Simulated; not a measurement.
**1T-NbSSe monolayer in a perpendicular field**

Aim: how the 1T-NbSSe monolayer screens a field along its normal, and what the field does to its bands. A positive field points along +c.

Main program and level: unnamed code; plane-wave DFT, PBE-D3(BJ), built-in PAW (set soft_1); PAW set soft_1.

## 1. Starting point

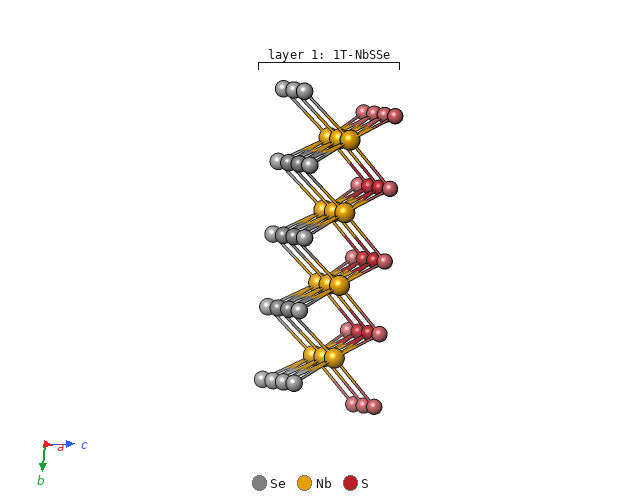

The cell as given, from the side, with the c axis across the page (selenium grey, niobium orange, sulfur red). 2×3×1 cells are drawn. Some periodic images of atoms are drawn too.

The cell holds 3 atoms: 1 Se, 1 Nb and 1 S. Its edges and angles: a = 3.405 Å, b = 3.405 Å, c = 37.963 Å, α = 90.0°, β = 90.0°, γ = 120.0°. Vacuum lies along c.

## 2. Relaxing the slab

The starting cell is a guess, so the in-plane lattice and the atoms are relaxed first, with the slab cut off from its images along the normal.

input.yaml reads:

```yaml
crystal:
  lattice:
    - [3.405, 0.0, 0.0]
    - [-1.7025, 2.9488164999, 0.0]
    - [0.0, 0.0, 37.9627737689]
  atoms:
    - { symbol: Se, position: [0.6666666667, 0.3333333333, 0.4543925084] }
    - { symbol: Nb, position: [0.0, 0.0, 0.5029907233], spin: 1.0 }
    - { symbol: S, position: [0.3333333333, 0.6666666667, 0.5456074916] }
  periodic: [true, true, false]
magnetization:
  spin_polarized: true
kpoints:
  mp_grid: { grid: [12, 12, 1] }
hamiltonian:
  xc: pbe
  dispersion: d3bj
  pseudopotentials: { kind: paw, paw: { folder: soft_1 } }
scf:
  occupations: { method: fermi_dirac, width: 0.05 }
  convergence: { dr2_threshold: 1.0e-09 }
relax:
  f_tol: 0.004
  max_steps: 90
  cell: {}
output:
  write_potential: true
  write_density: true
  volumetric_format: npy
```

Launch:

```console
dft run input.yaml --threads 2 --pin off --max-ram 3072MiB --backend cpu --events-out ev --progress --plain --runs-dir out
```

Numbers of over 12 decimals in the logs are rounded to 6 here.

The program printed:

```text
Warning: relax.cell: scf.convergence.dr2_threshold = 1e-9 eV is looser than the 1.65520640717e-10 eV advised for a relaxation that steers and ends on the stress (1e-10 eV for each atom of the cell: 3, times the square of relax.cell.stress_2d_tol = 0.05 N/m over 13.5 Å (the atoms' height at the walk's start and 5 Å past either face), 3.714e-2 GPa, over a crystal's default 0.05). What an SCF threshold leaves in a stress goes as its square root, and in the free energy as the threshold itself, and one threshold admits the most on a small cell: [figures from the program's tests cut] Set scf.convergence.dr2_threshold to 1.65520640717e-10 eV or tighter. [rest of the remark cut]
Engine: dft, aarch64-unknown-linux-gnu
Pseudopotentials: kind: paw
Pseudopotential: Se, paw, valence charge 16, recommended cutoff 420 eV (normal), soft_1/Se.paw
Pseudopotential: Nb, paw, valence charge 13, recommended cutoff 420 eV (normal), soft_1/Nb.paw
Pseudopotential: S, paw, valence charge 6, recommended cutoff 420 eV (normal), soft_1/S.paw
Functional definition: PBE
  parameter kappa = 0.804
  parameter beta = 0.066725
  exchange = pbe_x(kappa = kappa, mu = beta*pi^2/3)
  correlation = pbe_c(beta = beta)
Crystal: 3 atoms, lattice volume = 381.174 Å³
Basis set: ecut = 420 eV, 7483 PW (Γ), exchange–correlation on 48×48×512 points (8 copies of the dense FFT grid, shifted against one another)
Bands: 22, of which v1, the nominal top of the filled ones, is band 18 counted from 1 (17 counted from 0)
Symmetry: 6 space group operations
Space group: P3m1 (ITA 156), of the structure as read, at distance tolerance 7.3e-5 Å
Magnetic group: BNS 156.49 (UNI 1279), of the structure as read, at distance tolerance 7.3e-5 Å
k-points: 19 of 144 (time reversal used)
Non-local potential: Se, projectors of the file, l = 0: 2, l = 1: 2, l = 2: 3, l = 3: 1
Non-local potential: Nb, projectors of the file, l = 0: 3, l = 1: 2, l = 2: 2, l = 3: 1
Non-local potential: S, projectors of the file, l = 0: 2, l = 1: 2, l = 2: 1
PAW form: soft (Blöchl's): semilocal exchange-correlation on the pseudo side does not see the compensation charge
PAW one-centre angular grid: Se, 590 points (default); XC on 64 Gauss nodes
PAW one-centre angular grid: Nb, 590 points (default); XC on 64 Gauss nodes
PAW one-centre angular grid: S, 110 points (default); XC on 64 Gauss nodes
Initial density: superposition of atomic densities (neutral atoms: chi_scale 0, normalization atom)
Starting moments: Σ|m| = 1 μB on 1 of 3 sites
Initial wavefunctions: pseudopotential atomic-orbital guess
Functional: x = pbe(κ = 0.804, μ = 0.219515), c = pbe(β = 0.066725)
SCF iter   1: F=—  HF=-10927.337304 eV  |F-HF|=—  |Δ(HF+E_count)|=         —  Δρ=1.45e-2 (↑1.45e-2 ↓1.11e-2)  dr2=4.26e0  dr2_m=3.76e-2  M=0.506 μB ∫|m|=0.682 μB  β_m=0.30  ethr=3.10e-3  ⟨swp⟩=17.0  Hψ=7178  notcnv=0
Mixer restart at iter 1: flushing history
preconditioner: auto → LDOS  [metal: Δε(μ)=0.018 eV  Ē_g=7.962 eV  σ=0.050 eV  W_gap=0.09  n_scr=22 (ndim 8)  ℏωp=7.8 eV  f_vac=0.799  D(μ)=1.95/eV (n_scr^D=10)]
spin=Collinear: LDOS preconditioning applied to the charge; magnetization (m = ρ↑ − ρ↓) channel mixes plain (no charge-response kernel on spin).
SCF iter   2: F=—  HF=-10926.950745 eV  |F-HF|=—  |Δ(HF+E_count)|=   3.87e-1  Δρ=9.26e-3 (↑9.26e-3 ↓6.96e-3)  dr2=1.61e0  dr2_m=2.02e-2  M=0.458 μB ∫|m|=0.648 μB  β_m=0.51  ethr=3.10e-3  ⟨swp⟩=3.5  Hψ=1905  notcnv=0  defer=1
SCF iter   3: F=—  HF=-10926.967190 eV  |F-HF|=—  |Δ(HF+E_count)|=   1.64e-2  Δρ=2.45e-3 (↑2.39e-3 ↓2.45e-3)  dr2=4.70e-2  dr2_m=3.67e-3  M=0.349 μB ∫|m|=0.537 μB  β_m=0.70  ethr=3.10e-3  ⟨swp⟩=3.6  Hψ=1858  notcnv=0  defer=1
SCF iter   4: F=—  HF=-10927.000111 eV  |F-HF|=—  |Δ(HF+E_count)|=         —  Δρ=2.05e-3 (↑2.05e-3 ↓1.31e-3)  dr2=8.15e-3  dr2_m=9.15e-3  M=0.186 μB ∫|m|=0.291 μB  β_m=0.70  ethr=1.34e-4  ⟨swp⟩=3.5  Hψ=2296  notcnv=0
SCF iter   5: F=—  HF=-10926.999179 eV  |F-HF|=—  |Δ(HF+E_count)|=   9.32e-4  Δρ=9.02e-4 (↑8.52e-4 ↓9.02e-4)  dr2=1.55e-4  dr2_m=2.65e-3  M=0.141 μB ∫|m|=0.214 μB  β_m=0.85  ethr=2.33e-5  ⟨swp⟩=3.3  Hψ=2009  notcnv=0
SCF iter   6: F=—  HF=-10927.000944 eV  |F-HF|=—  |Δ(HF+E_count)|=   1.76e-3  Δρ=3.89e-4 (↑3.89e-4 ↓3.44e-4)  dr2=5.83e-4  dr2_m=4.05e-4  M=0.075 μB ∫|m|=0.105 μB  β_m=0.77  ethr=4.43e-7  ⟨swp⟩=4.7  Hψ=2348  notcnv=0
SCF iter   7: F=—  HF=-10927.001105 eV  |F-HF|=—  |Δ(HF+E_count)|=   1.61e-4  Δρ=1.86e-4 (↑1.86e-4 ↓1.67e-4)  dr2=2.26e-5  dr2_m=1.06e-4  M=0.045 μB ∫|m|=0.060 μB  β_m=0.88  ethr=4.43e-7  ⟨swp⟩=3.6  Hψ=1953  notcnv=0
SCF iter   8: F=—  HF=-10927.001285 eV  |F-HF|=—  |Δ(HF+E_count)|=   1.80e-4  Δρ=5.27e-5 (↑5.27e-5 ↓4.78e-5)  dr2=5.67e-6  dr2_m=8.09e-6  M=0.011 μB ∫|m|=0.013 μB  β_m=0.94  ethr=6.45e-8  ⟨swp⟩=4.9  Hψ=2427  notcnv=0
SCF iter   9: F=—  HF=-10927.001303 eV  |F-HF|=—  |Δ(HF+E_count)|=   1.79e-5  Δρ=1.57e-5 (↑1.37e-5 ↓1.57e-5)  dr2=2.38e-6  dr2_m=4.99e-7  M=0.001 μB ∫|m|=0.001 μB  β_m=0.93  ethr=1.62e-8  ⟨swp⟩=4.0  Hψ=2024  notcnv=0
SCF iter  10: F=—  HF=-10927.001304 eV  |F-HF|=—  |Δ(HF+E_count)|=   4.62e-7  Δρ=6.75e-6 (↑6.75e-6 ↓6.73e-6)  dr2=1.02e-7  dr2_m=1.42e-7  M=-0.001 μB ∫|m|=0.002 μB  β_m=0.91  ethr=6.80e-9  ⟨swp⟩=3.2  Hψ=1921  notcnv=0
SCF iter  11: F=—  HF=-10927.001304 eV  |F-HF|=—  |Δ(HF+E_count)|=   3.66e-7  Δρ=1.06e-6 (↑1.06e-6 ↓1.00e-6)  dr2=1.19e-8  dr2_m=2.34e-9  M=-0.000 μB ∫|m|=0.000 μB  β_m=0.84  ethr=2.93e-10  ⟨swp⟩=3.9  Hψ=2126  notcnv=0
SCF iter  12: F=—  HF=-10927.001304 eV  |F-HF|=—  |Δ(HF+E_count)|=   1.28e-8  Δρ=2.77e-7 (↑1.97e-7 ↓2.77e-7)  dr2=8.56e-10  dr2_m=8.10e-11  M=-0.000 μB ∫|m|=0.000 μB  β_m=0.81  ethr=3.39e-11  ⟨swp⟩=3.7  Hψ=1987  notcnv=0
SCF iter  13: F=-10927.001304 eV  HF=-10927.001304 eV  |F-HF|=1.47e-9  |Δ(HF+E_count)|=   2.42e-9  Δρ=8.15e-8 (↑7.53e-8 ↓8.15e-8)  dr2=5.61e-11  dr2_m=8.36e-12  M=0.000 μB ∫|m|=0.000 μB  ethr=2.45e-12  ⟨swp⟩=8.6  Hψ=6519  notcnv=0
WARN: the starting moments were not kept: the SCF closed with an absolute magnetisation of 1.3e-5 μB, where they sum to 1 μB in size (1 site). That is at most 0.1 of that sum. Measured as dr2_m measures the in/out step, that magnetisation stands 3.2e-11 eV from none, at or under the dr2_threshold of 1.0e-9 eV: it is no larger than a step whose dr2_m would equal this threshold. The system may hold no moment; this SCF  [...]
SCF 1 converged in 13 iterations: F = -10927.001304 eV  dr2 = 5.61e-11
  greatest PAW one-centre occupation: 1.000 electrons in one spin orbital (limit 2), on the Se atom at site 0 (counted from 0), in its partial waves of l = 2
[...]
the starting moments were not kept: the SCF closed with an absolute magnetisation of 2.9e-5 μB, where they sum to 1 μB in size (1 site). That is at most 0.1 of that sum. Measured as dr2_m measures the in/out step, that magnetisation stands 1.2e-10 eV from none, at or under the dr2_threshold of 1.0e-9 eV: it is no larger than a step whose dr2_m would equal this threshold.
SCF 3 converged in 10 iterations: F = -10927.192107 eV  dr2 = 1.50e-10
relax step   3: F+E_penalty+E_count = -10927.19210679 eV  Δ(F+E_penalty+E_count) = -6.799e-2 eV  max|allowed force component| = 1.287e-1 eV/Å  Δτ_max = 0.0809 Å  P = -0.493 N/m  Ω = 379.390 Å³  energy of the carried Pulay correction = +2.710e-5 eV  fix = [c, alpha, beta]  reactions: c -0.000 N/m  (10 SCF iters, accepted)
[...]
relax step   4: F+E_penalty+E_count = -10927.19347909 eV  Δ(F+E_penalty+E_count) = -1.372e-3 eV  max|allowed force component| = 1.801e-2 eV/Å  Δτ_max = 0.0064 Å  P = -0.079 N/m  Ω = 378.345 Å³  energy of the carried Pulay correction = +4.303e-5 eV  fix = [c, alpha, beta]  reactions: c -0.000 N/m  (9 SCF iters, accepted)
[...]
relax step   5: F+E_penalty+E_count = -10927.19351181 eV  Δ(F+E_penalty+E_count) = -3.273e-5 eV  max|allowed force component| = 1.524e-3 eV/Å  Δτ_max = 0.0005 Å  P = -0.004 N/m  Ω = 378.032 Å³  energy of the carried Pulay correction = +4.781e-5 eV  fix = [c, alpha, beta]  reactions: c -0.000 N/m  (8 SCF iters, accepted)
Initial wavefunctions: pseudopotential atomic-orbital guess (no wavefunctions were taken with the density)
iter 1 solved again at ethr=3.25e-7 eV; its pass at ethr=3.10e-3 eV (dr2=1.14e-4 eV) is discarded
SCF iter   1: F=—  HF=-10927.193459 eV  |F-HF|=—  |Δ(HF+E_count)|=         —  Δρ=2.07e-6 (↑2.05e-6 ↓2.07e-6)  dr2=2.23e-8  dr2_m=2.14e-11  M=0.000 μB ∫|m|=0.000 μB  β_m=0.65  ethr=3.25e-7  ⟨swp⟩=6.3  Hψ=10746  notcnv=0
eigensolver tolerance schedule: the retry pair's looser diagonalisation over-reported the residual by 5101.64 of it (diagonalisation noise at 1.15 of the residual, at the tolerance the schedule requests for it); recorded, not acted on — ethr = c·dr2/N_el stays at c = 1.0e-1
preconditioner: auto → LDOS  [metal: Δε(μ)=0.071 eV  Ē_g=7.904 eV  σ=0.050 eV  W_gap=0.33  n_scr=18 (ndim 8)  ℏωp=7.9 eV  f_vac=0.812  D(μ)=1.99/eV (n_scr^D=10)]
spin=Collinear: LDOS preconditioning applied to the charge; magnetization (m = ρ↑ − ρ↓) channel mixes plain (no charge-response kernel on spin).
SCF iter   2: F=—  HF=-10927.193453 eV  |F-HF|=—  |Δ(HF+E_count)|=   5.93e-6  Δρ=9.46e-7 (↑9.46e-7 ↓9.27e-7)  dr2=1.53e-8  dr2_m=1.38e-11  M=0.000 μB ∫|m|=0.000 μB  β_m=0.41  ethr=6.37e-11  ⟨swp⟩=5.7  Hψ=2952  notcnv=0
SCF iter   3: F=—  HF=-10927.193453 eV  |F-HF|=—  |Δ(HF+E_count)|=   3.49e-9  Δρ=6.57e-7 (↑6.57e-7 ↓6.53e-7)  dr2=3.31e-9  dr2_m=8.75e-12  M=0.000 μB ∫|m|=0.000 μB  β_m=0.71  ethr=4.38e-11  ⟨swp⟩=3.2  Hψ=1379  notcnv=0
SCF iter   4: F=-10927.193453 eV  HF=-10927.193453 eV  |F-HF|=8.97e-10  |Δ(HF+E_count)|=   2.50e-9  Δρ=2.19e-7 (↑1.90e-7 ↓2.19e-7)  dr2=7.08e-10  dr2_m=2.21e-12  M=0.000 μB ∫|m|=0.000 μB  ethr=2.86e-12  ⟨swp⟩=15.0  Hψ=7976  notcnv=0
the starting moments were not kept: the SCF closed with an absolute magnetisation of 8.8e-6 μB, where they sum to 1 μB in size (1 site). That is at most 0.1 of that sum. Measured as dr2_m measures the in/out step, that magnetisation stands 1.1e-11 eV from none, at or under the dr2_threshold of 1.0e-9 eV: it is no larger than a step whose dr2_m would equal this threshold.
SCF 6 converged in 4 iterations: F = -10927.193453 eV  dr2 = 7.08e-10
relax step   6: F+E_penalty+E_count = -10927.19345284 eV  Δ(F+E_penalty+E_count) = +5.898e-5 eV  max|allowed force component| = 1.566e-3 eV/Å  Δτ_max = 0.0000 Å  P = -0.003 N/m  Ω = 378.032 Å³  fix = [c, alpha, beta]  reactions: c -0.000 N/m  stress off target by 2.69e-3 N/m on what of the cell is left free  SCF on the basis re-selected at this cell (its energy is not comparable with the rows above)  (4 SCF iters)
basis re-selected at this cell: Δ(F+E_penalty+E_count) = +5.898e-5 eV, ΔP = +0.001 N/m vs the last step (what re-selecting the basis moved, of the pressure what is left beyond the Pulay correction that the steps carried, after the strain that the cell walked since its last selection, with what the two solves' SCF thresholds leave and, on support functions, any second-order correction that the steps lacked; it is no m [...]
WARN: The input density's exchange-correlation potential varies sharply where the density is thin. Do not read a vacuum level from v_tot or v_xc, or from such a field of the output density. On a cell that repeats whose density bears no net charge and no dipole along the vacuum's axis use v_es (v_loc + v_h of the components); under efield.dipole_correction with no amplitude use v_es + v_field, which holds any external [...]
SCF converged after 4 iterations
Magnetization: 0.0000 μB (17.5000 up, 17.5000 down)
Absolute magnetization: 0.0000 μB (∫|ρ↑−ρ↓|, with the PAW one-centre terms)
Spin contamination: 0.0000 ħ² per cell (⟨S²⟩ above its minimum at these occupations)
Per-site moments (μB) at R_I (Å): [(-6.645306716214555e-7, 1.074597), (4.355383853499277e-6, 1.019489), (-8.845709156891306e-8, 1.019489)]
Free energy (F): -10927.193453 eV
Harris-Foulkes:  -10927.193453 eV  (|F-HF|=8.97e-10)
Internal energy: -10927.176958 eV  (E = F + TS)
E sigma→0 (E₀):  -10927.185206 eV
Entropy (-TS):   -0.016495 eV (-5.498 meV/atom)
Fermi energy:    -5.047956 eV
--- Per-component energies (eV) ---
  E_band       = -1048.803594
  E_kinetic    = 588.684746
  E_local      = -92454.369074  (includes V_loc(G=0)·N_el)
  E_nonlocal   = -226.408298
  E_hartree    = 45865.886497
  E_xc         = -339.892634
  E_vxc        = -373.903641  (∫ρ·V_xc dr)
  E_paw        = -5820.207584  (= ΣΔE_a)
  E_vpaw       = -314.579779  (= ΣTr[D̂ρ^β])
  E_aug_tail   = -0.000325  (compensation charges beyond the density's cutoff)
  E_ewald      = 41460.087980
  E_disp       = -0.958268  (pairwise vdW)
  E_smearing   = -0.016495  (= −TS)
  E_closure    = 0.000000  (closes the sum)
  Σ components = -10927.193453   (vs F -10927.193453, Δ=0.00e0)
--- Forces (eV/Å), atoms counted from 1 ---
  atom   1  Se     0.00000000     0.00000000    -0.00156240
  atom   2  Nb    -0.00000000    -0.00000000     0.00145328
  atom   3  S      0.00000000    -0.00000000     0.00011945
  max |Σ_I F_I| component: 1.03e-5 eV/Å
--- 2D stress c σ (N/m, compression-positive) ---
       -0.002686      -0.000000      -0.000000
       -0.000000      -0.002686      -0.000000
       -0.000000      -0.000000      -0.000000
  P = ½ c Tr σ = -0.0027 N/m
--- Band table (eV; the first three rows and the last of 38) ---
  k-point 0 ↑: bands = [... 14 lower, -7.4874, -5.0608, -5.0608, -4.9895, -4.9895, -4.8539, -1.2909, -1.2909]
  k-point 1 ↑: bands = [... 14 lower, -7.1815, -6.0211, -5.6572, -4.9650, -4.3906, -4.3775, -1.6793, -1.3414]
  k-point 2 ↑: bands = [... 14 lower, -7.3784, -6.8115, -6.1549, -5.1606, -4.0225, -3.8883, -2.1107, -1.3945]
  k-point 18 ↓: bands = [... 14 lower, -8.3281, -8.2612, -8.1576, -3.7556, -3.7372, -3.6368, -1.2640, -1.1295]
  the weakly bound empty levels are not read free of the cell's end (no_gap_told)
--- Relaxed structure (5 steps of the walk, 5 accepted, 1 SCFs on fresh bases) ---
  F+E_penalty+E_count = -10927.19345284 eV   max|allowed force component| = 1.566e-3 eV/Å   (the final SCF, on the basis selected at the relaxed cell)
  cell:  # Å, volume = 378.0325 Å³
    - [3.390941, -1.040550312393438e-18, 0]
    - [-1.695471, 2.936641, 0]
    - [0, 0, 37.9627737689]
  atoms:
    - { symbol: Se, position: [0.666667, 0.333333, 0.457571] }
    - { symbol: Nb, position: [-2.1223960931840909e-19, 0, 0.502842] }
    - { symbol: S, position: [0.333333, 0.666667, 0.542577] }
```

Run time: 93 s. Hardware: 2 threads of Arm Neoverse V2, shared host; peak memory 0.71 GiB.

Relaxation path:

| step | energy less that of the first step (eV) | largest force component (eV/Å) | volume (Å³) |
| --- | --- | --- | --- |
| 1 | 0.0000 | 1.5158 | 381.17 |
| 2 | -0.1228 | 1.3486 | 378.44 |
| 3 | -0.1908 | 0.1287 | 379.39 |
| 4 | -0.1922 | 0.0180 | 378.35 |
| 5 | -0.1922 | 0.0015 | 378.03 |
| 6* | -0.1921 | 0.0016 | 378.03 |

Relaxation steps marked * repeat the geometry before them on a plane-wave basis chosen anew for their cell, so energy and pressure can jump there.

Forces are held to the 6 operations that the run works with; a distortion that breaks them can't arise in this run.

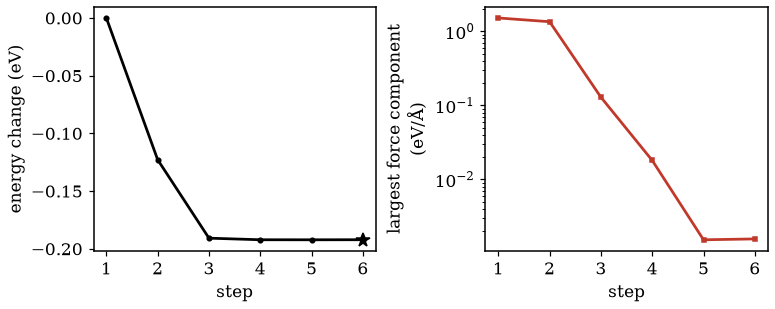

Energy and largest force along the relaxation. Stars mark steps on a basis chosen anew.

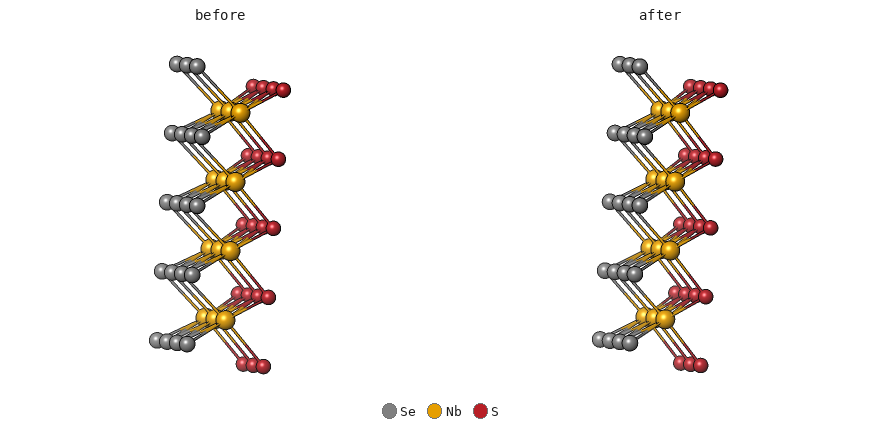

The structure before and after the relaxation, drawn at the same scale.

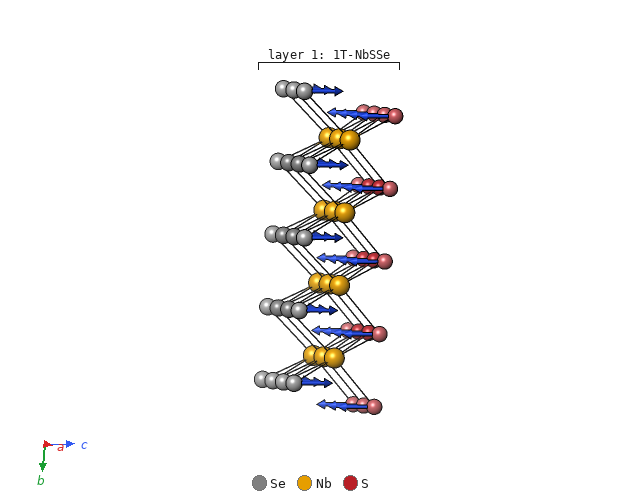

Displacements in the relaxation, exaggerated, measured against the changing cell; the longest in the cell stands for 0.12 Å. 2×3×1 cells are drawn. Some periodic images of atoms are drawn too.

| cell as run | before | after | change |
| --- | --- | --- | --- |
| a (Å) | 3.405 | 3.391 | -0.4 % |
| b (Å) | 3.405 | 3.391 | -0.4 % |

The atoms that moved most (Å, along periodic axes as changes of fractional coordinates times the final cell, across vacuum about the mean position):

| atom | dx | dy | dz | length |
| --- | --- | --- | --- | --- |
| Se1 | 0.000 | 0.000 | 0.121 | 0.121 |
| S3 | 0.000 | 0.000 | -0.115 | 0.115 |
| Nb2 | 0.000 | 0.000 | -0.006 | 0.006 |

Final coordinates:

```xyz
3
Lattice="3.3909 0.0000 0.0000 -1.6955 2.9366 0.0000 0.0000 0.0000 37.9628" Properties=species:S:1:pos:R:3
Se    1.6955    0.9789   17.3707
Nb    0.0000    0.0000   19.0893
S     0.0000    1.9578   20.5977
```

Numbers from this step:

```
energy at zero smearing : -10927.1852 eV
```

The lattice constant a goes from 3.405 to 3.391 Å.

[end of part 1 of 2]

[Logs are printed without paths, hosts, clocks, repeated set-up lines and the standing remarks that a program may print on its own settings, such as how far it seeks lower states.]

[Hosts, paths, dates, database ids (printed as entryN), source tags and the programs' standing remarks are cut or masked in the printed files.]

[Maps of the electrostatic potential energy from the program leave out the sawtooth potential of an applied field or a dipole correction, so their vacuum need not be flat; planar profiles and work functions include it.]
